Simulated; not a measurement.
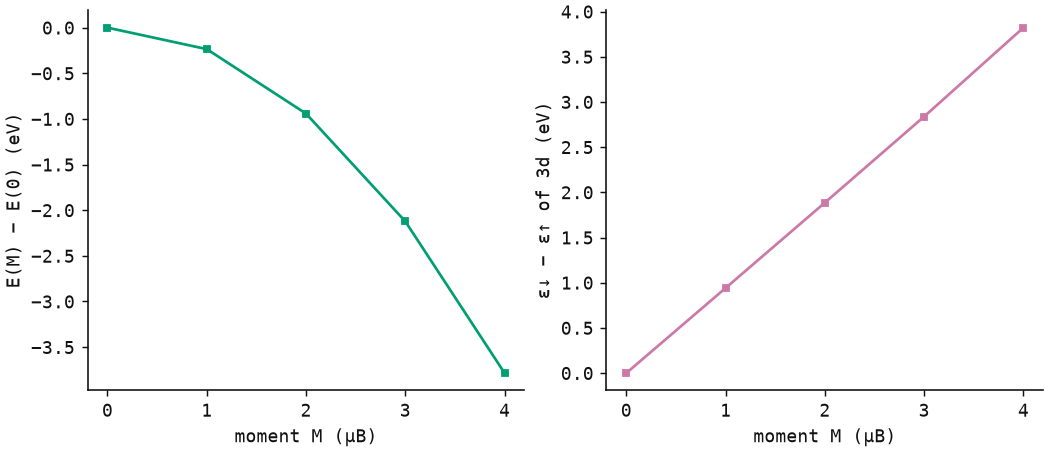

For Cr²⁺ in [Ar] 3d4, the spin moment of the 3d shell is fixed at a series of values. Method: scalar-relativistic Kohn-Sham, PBEsol, spin-polarised, spherical densities, finite nucleus; computed with the in-house radial solver. The plot shows the energy and the exchange splitting.

What is the spin-polarisation energy, and which exchange integral follows?

The energy falls with the moment, to −3.78 eV at M = 4 μB, the largest moment run, in line with Hund's first rule (at fractional spins the functional's fractional-spin error adds to the fall). A fit E = −I M²/4 gives an exchange integral I of about 0.95 eV, and the exchange splitting grows nearly in proportion to M, to 3.82 eV (0.96 eV per μB).

Timing: 5 timed runs behind this took 0.16 to 0.17 s of wall time each (median 0.16 s), on one thread (processor not recorded).
